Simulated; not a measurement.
# AlHCl2O: molecular dynamics (part 1 of 5)

The run: molecular dynamics of AlHCl2O. Method and program: RKS r2SCAN/6-31G.

It belongs to a series of runs on one base structure; here: dynamics from the last frame of an earlier run. Figures and captions count atoms from 1; the log counts them from 0 in places.

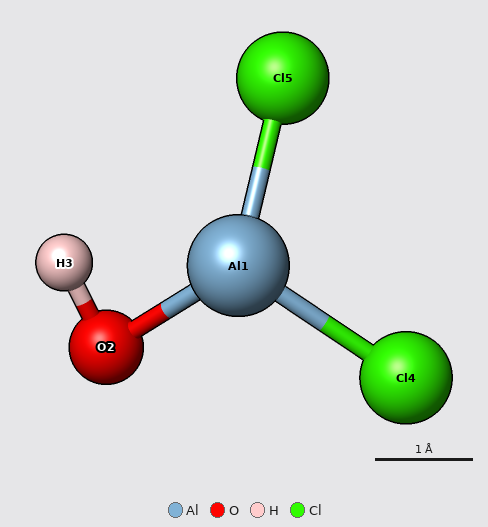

**Figure 1.** The input geometry (ball-and-stick view, seen on its broad side; atoms are numbered from 1 in the order of the input). Sticks mark near contacts. Bond lengths as drawn: Al–Cl 2.04 to 2.11 Å, Al–O 1.80 Å and H–O 1.02 Å.

Input:
```yaml
crystal:
  periodic: [false, false, false]
  atoms:
    - { symbol: Al, position_ang: [-0.206343, 0.353516, -0.05422] }
    - { symbol: O, position_ang: [-0.213855, -0.359476, 1.595471] }
    - { symbol: H, position_ang: [-1.179635, -0.04793, 1.500766] }
    - { symbol: Cl, position_ang: [1.672392, -0.04458, -0.92442] }
    - { symbol: Cl, position_ang: [-1.646497, -0.084792, -1.425767] }
basis:
  gaussian: { orbitals: "6-31G" }
hamiltonian:
  xc: r2scan
md:
  timestep: 0.25
  n_steps: 250
  ensemble: nvt_nose_hoover
  temperature: 1000.0
  initial_velocities: maxwell_boltzmann
  seed: 967585
  nose_hoover: { tau: 20.0, chain_length: 3 }
```

Run on 1 thread of Arm Neoverse V1, 24 GiB of memory available, shared host.

Run as:
```bash
dft run input.yaml --threads 1 --pin off --max-ram 2048MiB --backend cpu --events-out ev --progress --plain --runs-dir out
```

Log:
```
Engine: dft, aarch64-unknown-linux-gnu
Functional definition: r2SCAN
  parameter k0 = 0.174
  parameter k1 = 0.065
  parameter a1 = 4.9479
  exchange = r2scan_x(k0 = k0, k1 = k1, a1 = a1)
  correlation = r2scan_c
573 factors; integrals over basis functions are off by at most 1.3e-4 eV
mean field evaluation 1: about -33695.0429 eV, gradient 5.6e1 eV
mean field evaluation 2: about -33628.4991 eV, gradient 1.6e2 eV
mean field evaluation 4: about -33701.4823 eV, gradient 1.1e1 eV
mean field evaluation 8: about -33701.8909 eV, gradient 4.0e-1 eV
mean field evaluation 16: about -33701.8913 eV, gradient 1.3e-5 eV
mean field -33701.89126686 eV, -1238.5216600947 hartree, gradient 1.3e-5 eV, S^2 0.000000; 0 other end points of the search recorded, 0 dependent functions left out
the calculation of the forces begins
reference -33701.89127923 eV, -1238.5216605494 hartree; 28, 28 occupied and 22, 22 virtual orbitals, 573 factors
md step     0: t =     0.00 fs  T =  1000.0 K  F+E_penalty+E_count = -33701.89126686 eV  E_kin = 0.387780 eV  conserved = -33701.50348686 eV  (25 SCF iters)
these checks for a lower state are left out or cut short: starts, cluster_reference, orbital_swaps, neighbouring_geometries, increment
573 factors; integrals over basis functions are off by at most 1.3e-4 eV
mean field -33701.92762960 eV, -1238.5229964008 hartree, gradient 1.6e-5 eV, S^2 0.000000; 0 other end points of the search recorded, 0 dependent functions left out
the calculation of the forces begins
reference -33701.92764196 eV, -1238.5229968551 hartree; 28, 28 occupied and 22, 22 virtual orbitals, 573 factors
md step     1: t =     0.25 fs  T =  1093.7 K  F+E_penalty+E_count = -33701.92762960 eV  E_kin = 0.424115 eV  conserved = -33701.50351331 eV  (27 SCF iters)
[... from here on the SCF iterations and repeated set-up lines of each step are left out, up to the last step ...]
md step     2: t =     0.50 fs  T =  1188.9 K  F+E_penalty+E_count = -33701.96457224 eV  E_kin = 0.461024 eV  conserved = -33701.50353176 eV  (27 SCF iters)
md step     3: t =     0.75 fs  T =  1284.8 K  F+E_penalty+E_count = -33702.00183837 eV  E_kin = 0.498234 eV  conserved = -33701.50354311 eV  (27 SCF iters)
md step     4: t =     1.00 fs  T =  1381.2 K  F+E_penalty+E_count = -33702.03929190 eV  E_kin = 0.535588 eV  conserved = -33701.50354862 eV  (27 SCF iters)
md step     5: t =     1.25 fs  T =  1477.7 K  F+E_penalty+E_count = -33702.07689678 eV  E_kin = 0.573025 eV  conserved = -33701.50354966 eV  (28 SCF iters)
md step     6: t =     1.50 fs  T =  1574.5 K  F+E_penalty+E_count = -33702.11469467 eV  E_kin = 0.610558 eV  conserved = -33701.50354754 eV  (27 SCF iters)
md step     7: t =     1.75 fs  T =  1671.7 K  F+E_penalty+E_count = -33702.15278303 eV  E_kin = 0.648253 eV  conserved = -33701.50354359 eV  (27 SCF iters)
md step     8: t =     2.00 fs  T =  1769.6 K  F+E_penalty+E_count = -33702.19129360 eV  E_kin = 0.686206 eV  conserved = -33701.50353870 eV  (27 SCF iters)
md step     9: t =     2.25 fs  T =  1868.4 K  F+E_penalty+E_count = -33702.23037380 eV  E_kin = 0.724526 eV  conserved = -33701.50353401 eV  (27 SCF iters)
md step    10: t =     2.50 fs  T =  1968.4 K  F+E_penalty+E_count = -33702.27016902 eV  E_kin = 0.763315 eV  conserved = -33701.50353033 eV  (27 SCF iters)
md step    11: t =     2.75 fs  T =  2069.9 K  F+E_penalty+E_count = -33702.31080812 eV  E_kin = 0.802654 eV  conserved = -33701.50352838 eV  (28 SCF iters)
md step    12: t =     3.00 fs  T =  2172.9 K  F+E_penalty+E_count = -33702.35239022 eV  E_kin = 0.842590 eV  conserved = -33701.50352878 eV  (27 SCF iters)
md step    13: t =     3.25 fs  T =  2277.4 K  F+E_penalty+E_count = -33702.39497385 eV  E_kin = 0.883124 eV  conserved = -33701.50353207 eV  (28 SCF iters)
md step    14: t =     3.50 fs  T =  2383.3 K  F+E_penalty+E_count = -33702.43856794 eV  E_kin = 0.924203 eV  conserved = -33701.50353831 eV  (28 SCF iters)
md step    15: t =     3.75 fs  T =  2490.4 K  F+E_penalty+E_count = -33702.48312691 eV  E_kin = 0.965714 eV  conserved = -33701.50354799 eV  (28 SCF iters)
md step    16: t =     4.00 fs  T =  2598.1 K  F+E_penalty+E_count = -33702.52854652 eV  E_kin = 1.007481 eV  conserved = -33701.50356132 eV  (27 SCF iters)
md step    17: t =     4.25 fs  T =  2705.8 K  F+E_penalty+E_count = -33702.57466122 eV  E_kin = 1.049263 eV  conserved = -33701.50357693 eV  (28 SCF iters)
md step    18: t =     4.50 fs  T =  2812.8 K  F+E_penalty+E_count = -33702.62124810 eV  E_kin = 1.090757 eV  conserved = -33701.50359537 eV  (26 SCF iters)
md step    19: t =     4.75 fs  T =  2918.2 K  F+E_penalty+E_count = -33702.66802657 eV  E_kin = 1.131600 eV  conserved = -33701.50361633 eV  (27 SCF iters)
md step    20: t =     5.00 fs  T =  3020.7 K  F+E_penalty+E_count = -33702.71466475 eV  E_kin = 1.171379 eV  conserved = -33701.50363906 eV  (27 SCF iters)
md step    21: t =     5.25 fs  T =  3119.4 K  F+E_penalty+E_count = -33702.76078993 eV  E_kin = 1.209639 eV  conserved = -33701.50366317 eV  (27 SCF iters)
md step    22: t =     5.50 fs  T =  3212.9 K  F+E_penalty+E_count = -33702.80599934 eV  E_kin = 1.245900 eV  conserved = -33701.50368666 eV  (27 SCF iters)
md step    23: t =     5.75 fs  T =  3300.0 K  F+E_penalty+E_count = -33702.84987848 eV  E_kin = 1.279676 eV  conserved = -33701.50370892 eV  (27 SCF iters)
md step    24: t =     6.00 fs  T =  3379.5 K  F+E_penalty+E_count = -33702.89201682 eV  E_kin = 1.310493 eV  conserved = -33701.50372876 eV  (27 SCF iters)
md step    25: t =     6.25 fs  T =  3450.2 K  F+E_penalty+E_count = -33702.93202824 eV  E_kin = 1.337914 eV  conserved = -33701.50374464 eV  (27 SCF iters)
md step    26: t =     6.50 fs  T =  3511.2 K  F+E_penalty+E_count = -33702.96957361 eV  E_kin = 1.361558 eV  conserved = -33701.50375562 eV  (27 SCF iters)
md step    27: t =     6.75 fs  T =  3561.6 K  F+E_penalty+E_count = -33703.00438003 eV  E_kin = 1.381130 eV  conserved = -33701.50376086 eV  (27 SCF iters)
md step    28: t =     7.00 fs  T =  3601.1 K  F+E_penalty+E_count = -33703.03625599 eV  E_kin = 1.396429 eV  conserved = -33701.50376004 eV  (27 SCF iters)
md step    29: t =     7.25 fs  T =  3629.3 K  F+E_penalty+E_count = -33703.06509964 eV  E_kin = 1.407360 eV  conserved = -33701.50375342 eV  (27 SCF iters)
md step    30: t =     7.50 fs  T =  3646.2 K  F+E_penalty+E_count = -33703.09089980 eV  E_kin = 1.413939 eV  conserved = -33701.50374167 eV  (27 SCF iters)
md step    31: t =     7.75 fs  T =  3652.3 K  F+E_penalty+E_count = -33703.11372922 eV  E_kin = 1.416277 eV  conserved = -33701.50372691 eV  (27 SCF iters)
md step    32: t =     8.00 fs  T =  3647.9 K  F+E_penalty+E_count = -33703.13372463 eV  E_kin = 1.414567 eV  conserved = -33701.50371070 eV  (26 SCF iters)
md step    33: t =     8.25 fs  T =  3633.6 K  F+E_penalty+E_count = -33703.15106370 eV  E_kin = 1.409055 eV  conserved = -33701.50369519 eV  (26 SCF iters)
md step    34: t =     8.50 fs  T =  3610.3 K  F+E_penalty+E_count = -33703.16594003 eV  E_kin = 1.400016 eV  conserved = -33701.50368205 eV  (26 SCF iters)
md step    35: t =     8.75 fs  T =  3578.7 K  F+E_penalty+E_count = -33703.17854303 eV  E_kin = 1.387732 eV  conserved = -33701.50367258 eV  (26 SCF iters)
md step    36: t =     9.00 fs  T =  3539.3 K  F+E_penalty+E_count = -33703.18904305 eV  E_kin = 1.372476 eV  conserved = -33701.50366721 eV  (26 SCF iters)
md step    37: t =     9.25 fs  T =  3493.0 K  F+E_penalty+E_count = -33703.19758619 eV  E_kin = 1.354504 eV  conserved = -33701.50366572 eV  (26 SCF iters)
md step    38: t =     9.50 fs  T =  3440.3 K  F+E_penalty+E_count = -33703.20429976 eV  E_kin = 1.334063 eV  conserved = -33701.50366669 eV  (24 SCF iters)
md step    39: t =     9.75 fs  T =  3381.8 K  F+E_penalty+E_count = -33703.20930940 eV  E_kin = 1.311400 eV  conserved = -33701.50366964 eV  (27 SCF iters)
md step    40: t =    10.00 fs  T =  3318.3 K  F+E_penalty+E_count = -33703.21275308 eV  E_kin = 1.286783 eV  conserved = -33701.50367101 eV  (27 SCF iters)
md step    41: t =    10.25 fs  T =  3250.6 K  F+E_penalty+E_count = -33703.21480357 eV  E_kin = 1.260510 eV  conserved = -33701.50367060 eV  (28 SCF iters)
md step    42: t =    10.50 fs  T =  3179.4 K  F+E_penalty+E_count = -33703.21567603 eV  E_kin = 1.232920 eV  conserved = -33701.50366730 eV  (27 SCF iters)
md step    43: t =    10.75 fs  T =  3105.9 K  F+E_penalty+E_count = -33703.21563544 eV  E_kin = 1.204397 eV  conserved = -33701.50366089 eV  (27 SCF iters)
md step    44: t =    11.00 fs  T =  3031.0 K  F+E_penalty+E_count = -33703.21499284 eV  E_kin = 1.175362 eV  conserved = -33701.50365165 eV  (27 SCF iters)
md step    45: t =    11.25 fs  T =  2956.0 K  F+E_penalty+E_count = -33703.21409296 eV  E_kin = 1.146258 eV  conserved = -33701.50364061 eV  (27 SCF iters)
md step    46: t =    11.50 fs  T =  2881.9 K  F+E_penalty+E_count = -33703.21329409 eV  E_kin = 1.117529 eV  conserved = -33701.50362868 eV  (26 SCF iters)
md step    47: t =    11.75 fs  T =  2809.8 K  F+E_penalty+E_count = -33703.21294643 eV  E_kin = 1.089593 eV  conserved = -33701.50361721 eV  (27 SCF iters)
md step    48: t =    12.00 fs  T =  2740.8 K  F+E_penalty+E_count = -33703.21336870 eV  E_kin = 1.062827 eV  conserved = -33701.50360748 eV  (27 SCF iters)
md step    49: t =    12.25 fs  T =  2675.6 K  F+E_penalty+E_count = -33703.21482577 eV  E_kin = 1.037536 eV  conserved = -33701.50360072 eV  (27 SCF iters)
md step    50: t =    12.50 fs  T =  2614.7 K  F+E_penalty+E_count = -33703.21750940 eV  E_kin = 1.013940 eV  conserved = -33701.50359790 eV  (26 SCF iters)
md step    51: t =    12.75 fs  T =  2558.6 K  F+E_penalty+E_count = -33703.22152387 eV  E_kin = 0.992163 eV  conserved = -33701.50359947 eV  (27 SCF iters)
md step    52: t =    13.00 fs  T =  2507.2 K  F+E_penalty+E_count = -33703.22687943 eV  E_kin = 0.972225 eV  conserved = -33701.50360643 eV  (26 SCF iters)
md step    53: t =    13.25 fs  T =  2460.3 K  F+E_penalty+E_count = -33703.23348806 eV  E_kin = 0.954047 eV  conserved = -33701.50361720 eV  (27 SCF iters)
md step    54: t =    13.50 fs  T =  2417.5 K  F+E_penalty+E_count = -33703.24117303 eV  E_kin = 0.937457 eV  conserved = -33701.50363186 eV  (27 SCF iters)
md step    55: t =    13.75 fs  T =  2378.2 K  F+E_penalty+E_count = -33703.24967817 eV  E_kin = 0.922204 eV  conserved = -33701.50364931 eV  (26 SCF iters)
md step    56: t =    14.00 fs  T =  2341.5 K  F+E_penalty+E_count = -33703.25868811 eV  E_kin = 0.907982 eV  conserved = -33701.50366867 eV  (24 SCF iters)
md step    57: t =    14.25 fs  T =  2306.6 K  F+E_penalty+E_count = -33703.26785090 eV  E_kin = 0.894453 eV  conserved = -33701.50368738 eV  (26 SCF iters)
md step    58: t =    14.50 fs  T =  2272.6 K  F+E_penalty+E_count = -33703.27680926 eV  E_kin = 0.881279 eV  conserved = -33701.50370414 eV  (27 SCF iters)
md step    59: t =    14.75 fs  T =  2238.8 K  F+E_penalty+E_count = -33703.28522887 eV  E_kin = 0.868148 eV  conserved = -33701.50371704 eV  (27 SCF iters)
md step    60: t =    15.00 fs  T =  2204.4 K  F+E_penalty+E_count = -33703.29282821 eV  E_kin = 0.854803 eV  conserved = -33701.50372471 eV  (27 SCF iters)
md step    61: t =    15.25 fs  T =  2168.9 K  F+E_penalty+E_count = -33703.29940276 eV  E_kin = 0.841067 eV  conserved = -33701.50372613 eV  (25 SCF iters)
md step    62: t =    15.50 fs  T =  2132.3 K  F+E_penalty+E_count = -33703.30484224 eV  E_kin = 0.826854 eV  conserved = -33701.50372108 eV  (26 SCF iters)
md step    63: t =    15.75 fs  T =  2094.4 K  F+E_penalty+E_count = -33703.30913626 eV  E_kin = 0.812175 eV  conserved = -33701.50371004 eV  (26 SCF iters)
md step    64: t =    16.00 fs  T =  2055.6 K  F+E_penalty+E_count = -33703.31236740 eV  E_kin = 0.797125 eV  conserved = -33701.50369482 eV  (26 SCF iters)
md step    65: t =    16.25 fs  T =  2016.3 K  F+E_penalty+E_count = -33703.31468987 eV  E_kin = 0.781868 eV  conserved = -33701.50367741 eV  (26 SCF iters)
md step    66: t =    16.50 fs  T =  1976.9 K  F+E_penalty+E_count = -33703.31630153 eV  E_kin = 0.766598 eV  conserved = -33701.50366143 eV  (26 SCF iters)
md step    67: t =    16.75 fs  T =  1938.0 K  F+E_penalty+E_count = -33703.31740383 eV  E_kin = 0.751511 eV  conserved = -33701.50364736 eV  (25 SCF iters)
md step    68: t =    17.00 fs  T =  1900.0 K  F+E_penalty+E_count = -33703.31817276 eV  E_kin = 0.736767 eV  conserved = -33701.50363823 eV  (26 SCF iters)
md step    69: t =    17.25 fs  T =  1863.1 K  F+E_penalty+E_count = -33703.31872721 eV  E_kin = 0.722465 eV  conserved = -33701.50363528 eV  (26 SCF iters)
md step    70: t =    17.50 fs  T =  1827.4 K  F+E_penalty+E_count = -33703.31911431 eV  E_kin = 0.708634 eV  conserved = -33701.50363829 eV  (25 SCF iters)
md step    71: t =    17.75 fs  T =  1792.8 K  F+E_penalty+E_count = -33703.31931025 eV  E_kin = 0.695226 eV  conserved = -33701.50364659 eV  (26 SCF iters)
md step    72: t =    18.00 fs  T =  1759.1 K  F+E_penalty+E_count = -33703.31923312 eV  E_kin = 0.682141 eV  conserved = -33701.50365816 eV  (26 SCF iters)
md step    73: t =    18.25 fs  T =  1725.8 K  F+E_penalty+E_count = -33703.31876841 eV  E_kin = 0.669245 eV  conserved = -33701.50367099 eV  (27 SCF iters)
md step    74: t =    18.50 fs  T =  1692.7 K  F+E_penalty+E_count = -33703.31779777 eV  E_kin = 0.656403 eV  conserved = -33701.50368299 eV  (27 SCF iters)
md step    75: t =    18.75 fs  T =  1659.5 K  F+E_penalty+E_count = -33703.31622722 eV  E_kin = 0.643505 eV  conserved = -33701.50369244 eV  (25 SCF iters)
md step    76: t =    19.00 fs  T =  1625.9 K  F+E_penalty+E_count = -33703.31400886 eV  E_kin = 0.630488 eV  conserved = -33701.50369827 eV  (27 SCF iters)
md step    77: t =    19.25 fs  T =  1592.0 K  F+E_penalty+E_count = -33703.31115348 eV  E_kin = 0.617346 eV  conserved = -33701.50370005 eV  (27 SCF iters)
md step    78: t =    19.50 fs  T =  1557.9 K  F+E_penalty+E_count = -33703.30773321 eV  E_kin = 0.604134 eV  conserved = -33701.50369807 eV  (27 SCF iters)
md step    79: t =    19.75 fs  T =  1524.0 K  F+E_penalty+E_count = -33703.30387421 eV  E_kin = 0.590960 eV  conserved = -33701.50369298 eV  (27 SCF iters)
md step    80: t =    20.00 fs  T =  1490.5 K  F+E_penalty+E_count = -33703.29974282 eV  E_kin = 0.577968 eV  conserved = -33701.50368592 eV  (27 SCF iters)
md step    81: t =    20.25 fs  T =  1457.8 K  F+E_penalty+E_count = -33703.29552681 eV  E_kin = 0.565323 eV  conserved = -33701.50367800 eV  (27 SCF iters)
md step    82: t =    20.50 fs  T =  1426.6 K  F+E_penalty+E_count = -33703.29141580 eV  E_kin = 0.553190 eV  conserved = -33701.50367055 eV  (27 SCF iters)
md step    83: t =    20.75 fs  T =  1397.0 K  F+E_penalty+E_count = -33703.28758191 eV  E_kin = 0.541713 eV  conserved = -33701.50366452 eV  (27 SCF iters)
md step    84: t =    21.00 fs  T =  1369.4 K  F+E_penalty+E_count = -33703.28416413 eV  E_kin = 0.531007 eV  conserved = -33701.50366079 eV  (27 SCF iters)
md step    85: t =    21.25 fs  T =  1343.9 K  F+E_penalty+E_count = -33703.28125554 eV  E_kin = 0.521136 eV  conserved = -33701.50365972 eV  (27 SCF iters)
md step    86: t =    21.50 fs  T =  1320.6 K  F+E_penalty+E_count = -33703.27889603 eV  E_kin = 0.512115 eV  conserved = -33701.50366159 eV  (27 SCF iters)
md step    87: t =    21.75 fs  T =  1299.5 K  F+E_penalty+E_count = -33703.27706912 eV  E_kin = 0.503904 eV  conserved = -33701.50366645 eV  (27 SCF iters)
md step    88: t =    22.00 fs  T =  1280.1 K  F+E_penalty+E_count = -33703.27570368 eV  E_kin = 0.496409 eV  conserved = -33701.50367395 eV  (27 SCF iters)
md step    89: t =    22.25 fs  T =  1262.3 K  F+E_penalty+E_count = -33703.27467994 eV  E_kin = 0.489492 eV  conserved = -33701.50368360 eV  (27 SCF iters)
md step    90: t =    22.50 fs  T =  1245.5 K  F+E_penalty+E_count = -33703.27383905 eV  E_kin = 0.482978 eV  conserved = -33701.50369457 eV  (27 SCF iters)
md step    91: t =    22.75 fs  T =  1229.2 K  F+E_penalty+E_count = -33703.27299637 eV  E_kin = 0.476669 eV  conserved = -33701.50370620 eV  (27 SCF iters)
md step    92: t =    23.00 fs  T =  1213.0 K  F+E_penalty+E_count = -33703.27195563 eV  E_kin = 0.470359 eV  conserved = -33701.50371718 eV  (27 SCF iters)
md step    93: t =    23.25 fs  T =  1196.2 K  F+E_penalty+E_count = -33703.27052645 eV  E_kin = 0.463851 eV  conserved = -33701.50372666 eV  (27 SCF iters)
md step    94: t =    23.50 fs  T =  1178.4 K  F+E_penalty+E_count = -33703.26854014 eV  E_kin = 0.456972 eV  conserved = -33701.50373375 eV  (24 SCF iters)
md step    95: t =    23.75 fs  T =  1159.4 K  F+E_penalty+E_count = -33703.26586501 eV  E_kin = 0.449587 eV  conserved = -33701.50373769 eV  (22 SCF iters)
md step    96: t =    24.00 fs  T =  1138.8 K  F+E_penalty+E_count = -33703.26241866 eV  E_kin = 0.441613 eV  conserved = -33701.50373813 eV  (22 SCF iters)
md step    97: t =    24.25 fs  T =  1116.7 K  F+E_penalty+E_count = -33703.25817580 eV  E_kin = 0.433023 eV  conserved = -33701.50373475 eV  (22 SCF iters)
md step    98: t =    24.50 fs  T =  1093.0 K  F+E_penalty+E_count = -33703.25317099 eV  E_kin = 0.423853 eV  conserved = -33701.50372768 eV  (22 SCF iters)
md step    99: t =    24.75 fs  T =  1068.1 K  F+E_penalty+E_count = -33703.24749560 eV  E_kin = 0.414190 eV  conserved = -33701.50371790 eV  (22 SCF iters)
md step   100: t =    25.00 fs  T =  1042.3 K  F+E_penalty+E_count = -33703.24128734 eV  E_kin = 0.404171 eV  conserved = -33701.50370622 eV  (22 SCF iters)
md step   101: t =    25.25 fs  T =  1015.9 K  F+E_penalty+E_count = -33703.23471587 eV  E_kin = 0.393960 eV  conserved = -33701.50369338 eV  (22 SCF iters)
md step   102: t =    25.50 fs  T =   989.6 K  F+E_penalty+E_count = -33703.22796624 eV  E_kin = 0.383738 eV  conserved = -33701.50368138 eV  (20 SCF iters)
md step   103: t =    25.75 fs  T =   963.6 K  F+E_penalty+E_count = -33703.22121766 eV  E_kin = 0.373676 eV  conserved = -33701.50367096 eV  (21 SCF iters)
md step   104: t =    26.00 fs  T =   938.5 K  F+E_penalty+E_count = -33703.21462776 eV  E_kin = 0.363926 eV  conserved = -33701.50366309 eV  (21 SCF iters)
md step   105: t =    26.25 fs  T =   914.4 K  F+E_penalty+E_count = -33703.20831857 eV  E_kin = 0.354600 eV  conserved = -33701.50365822 eV  (20 SCF iters)
md step   106: t =    26.50 fs  T =   891.7 K  F+E_penalty+E_count = -33703.20236897 eV  E_kin = 0.345771 eV  conserved = -33701.50365624 eV  (21 SCF iters)
md step   107: t =    26.75 fs  T =   870.2 K  F+E_penalty+E_count = -33703.19681418 eV  E_kin = 0.337465 eV  conserved = -33701.50365695 eV  (21 SCF iters)
md step   108: t =    27.00 fs  T =   850.1 K  F+E_penalty+E_count = -33703.19165052 eV  E_kin = 0.329671 eV  conserved = -33701.50365947 eV  (21 SCF iters)
md step   109: t =    27.25 fs  T =   831.3 K  F+E_penalty+E_count = -33703.18684623 eV  E_kin = 0.322352 eV  conserved = -33701.50366303 eV  (21 SCF iters)
md step   110: t =    27.50 fs  T =   813.5 K  F+E_penalty+E_count = -33703.18235429 eV  E_kin = 0.315455 eV  conserved = -33701.50366669 eV  (21 SCF iters)
md step   111: t =    27.75 fs  T =   796.7 K  F+E_penalty+E_count = -33703.17812623 eV  E_kin = 0.308926 eV  conserved = -33701.50366966 eV  (21 SCF iters)
md step   112: t =    28.00 fs  T =   780.7 K  F+E_penalty+E_count = -33703.17412459 eV  E_kin = 0.302724 eV  conserved = -33701.50367127 eV  (21 SCF iters)
md step   113: t =    28.25 fs  T =   765.4 K  F+E_penalty+E_count = -33703.17033229 eV  E_kin = 0.296826 eV  conserved = -33701.50367121 eV  (21 SCF iters)
md step   114: t =    28.50 fs  T =   751.0 K  F+E_penalty+E_count = -33703.16675802 eV  E_kin = 0.291236 eV  conserved = -33701.50366938 eV  (20 SCF iters)
md step   115: t =    28.75 fs  T =   737.5 K  F+E_penalty+E_count = -33703.16343755 eV  E_kin = 0.285986 eV  conserved = -33701.50366591 eV  (21 SCF iters)
md step   116: t =    29.00 fs  T =   725.0 K  F+E_penalty+E_count = -33703.16043137 eV  E_kin = 0.281132 eV  conserved = -33701.50366115 eV  (21 SCF iters)
md step   117: t =    29.25 fs  T =   713.7 K  F+E_penalty+E_count = -33703.15781913 eV  E_kin = 0.276748 eV  conserved = -33701.50365558 eV  (26 SCF iters)
md step   118: t =    29.50 fs  T =   703.8 K  F+E_penalty+E_count = -33703.15569212 eV  E_kin = 0.272919 eV  conserved = -33701.50364960 eV  (21 SCF iters)
md step   119: t =    29.75 fs  T =   695.6 K  F+E_penalty+E_count = -33703.15414521 eV  E_kin = 0.269734 eV  conserved = -33701.50364403 eV  (21 SCF iters)
```

The r2SCAN/6-31G dynamics run behind this (5 atoms in its input) took 17 min of wall time on one thread of Arm Neoverse V1. The machine was shared, so the time is rough. The program was a development build.
